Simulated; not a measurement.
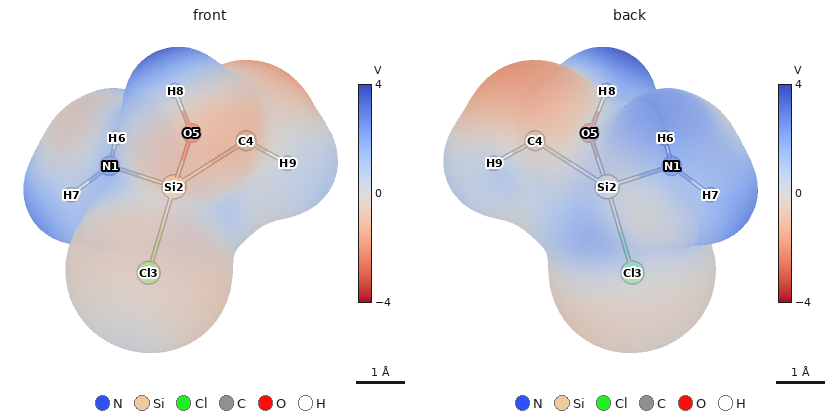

CH4ClNOSi. The electrostatic potential painted on the density surface at 0.004 e/bohr³, seen from the front and from behind; the colour scale runs from red (negative) to blue (positive).

Level of theory: RKS BLYP/cc-pVDZ.

```yaml
atoms:
  - { symbol: N, position_ang: [0.6138, 0.8951, -1.2101] }
  - { symbol: Si, position_ang: [0.1473, -0.4123, -0.1823] }
  - { symbol: Cl, position_ang: [0.8086, -2.1772, -1.1587] }
  - { symbol: C, position_ang: [-0.5331, -0.0108, 1.4548] }
  - { symbol: O, position_ang: [-1.6498, -0.6539, 0.0006] }
  - { symbol: H, position_ang: [0.7591, 1.8230, -0.8022] }
  - { symbol: H, position_ang: [1.1692, 0.7416, -2.0538] }
  - { symbol: H, position_ang: [-2.1411, 0.1759, -0.1854] }
  - { symbol: H, position_ang: [-0.6166, -0.9099, 2.1129] }
```

**Describe the electrostatic potential map.**

The most negative region (about −1.9 V) lies over C4, the most positive (about +3.3 V) over H8. Cl3 shows a σ-hole: about +0.2 V at the tip opposite its bond, against about −0.4 V on its flanks.

Cost: the BLYP/cc-pVDZ relaxation behind this (9 atoms in its input) took 75 s of wall time on 2 threads of Arm Neoverse N1, with a peak memory of 0.18 GiB. Command: `dft run input.yaml --threads 2 --pin off --max-ram 3072MiB --backend cpu --events-out ev --progress --plain --runs-dir out`. The host was shared, and the program was a development build.
